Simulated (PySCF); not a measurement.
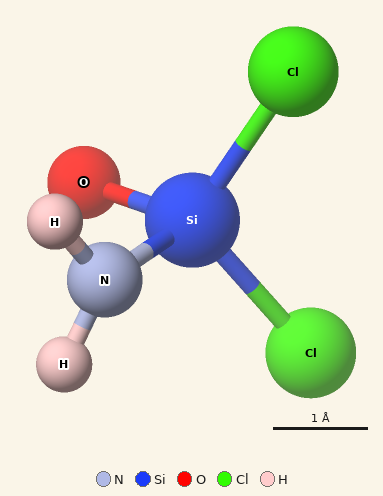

Fig. 1: The structure (ball-and-stick view, seen at a tilt).

**Run report: SiNH$_{2}$Cl$_{2}$O (charge +1), single-point calculation**

The run: single-point calculation of SiNH$_{2}$Cl$_{2}$O, charge +1. Method and program: HF/def2-TZVP, RHF (PySCF 2.14.0).

The run did not end well. The geometry is that of the parent species in another charge or spin state. The geometry comes from this level: PBE0-D4/def2-TZVP.

### Input (job.py)
```python
from pyscf import gto, scf

mol = gto.Mole()
mol.atom = 'mol.xyz'
mol.charge = 1
mol.max_memory = 40
mol.verbose = 3
mol.basis = 'def2-tzvp'
mol.build()

myscf = scf.RHF(mol)
myscf.max_cycle = 60
myscf.direct_scf_tol = 1e-06
myscf.conv_tol = 1e-08
myscf.kernel()

etot = myscf.e_tot
print('E = %.10f Eh' % etot)
```

### File mol.xyz
```
7
Cl2H2NOSi
N      0.430000    -0.083200     0.976600
Si    -0.271600     0.056200    -0.572500
O      0.783100    -0.791700    -1.455700
Cl    -2.137300    -0.738800    -0.562700
Cl    -0.384500     2.009200    -1.107200
H      1.264300     0.438800     1.199800
H      0.377400    -0.958600     1.475900
```

Machine: 1 thread of AMD EPYC (Zen 5), 16 GiB of memory available, shared host.

Run as:
```bash
OMP_NUM_THREADS=1 python job.py
```

### The program's output
```
SCF not converged.
SCF energy = -1338.16523290474
E = -1338.1652329047 Eh
```

### Outcome

- outcome: not converged
- total energy: −1338.165233 hartree
- basis functions: 185
- HOMO: −17.61 eV
- LUMO: −10.09 eV
- wall time: 42 s
- peak memory: 0.11 GiB

### What went wrong

The run did not converge. Its last values are not results. The record of the run, not the program, notes: dipole of an ion depends on the origin.
